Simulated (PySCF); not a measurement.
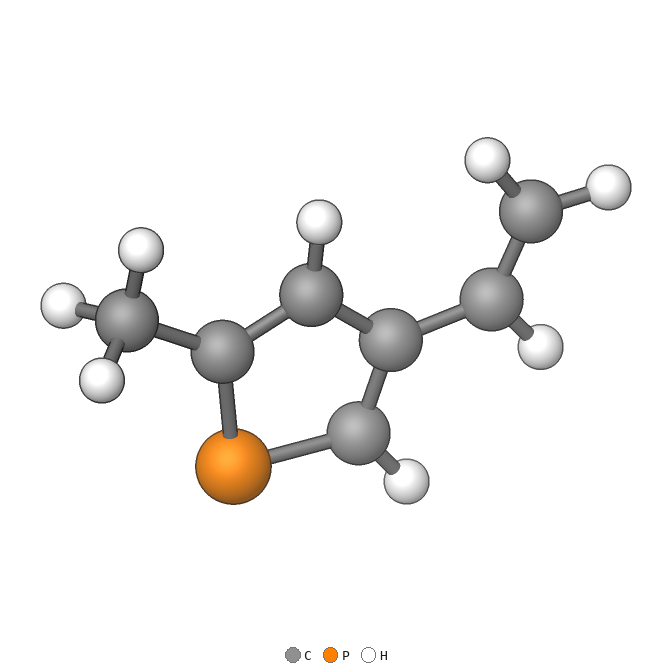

State: charge −1, singlet. The computed structure is the end point of a GFN2-xTB optimisation. No frequency run is at hand to confirm it as a minimum. Method: PBE0/def2-SVPD, gas phase (PySCF 2.14.0).

> Estimate the mean static polarisability.

132.3 bohr³.

> Give the HOMO energy (Kohn–Sham orbital) at this level.

−0.53 eV.

The geometry is semi-empirical. Around P such bond lengths and angles can be off by a tenth of an ångström or more and by several degrees, and values that hang on the shape move with them.

The TDDFT PBE0/def2-SVPD run behind this (16 atoms in its input) took 1.9 min of wall time on one thread (processor not recorded).
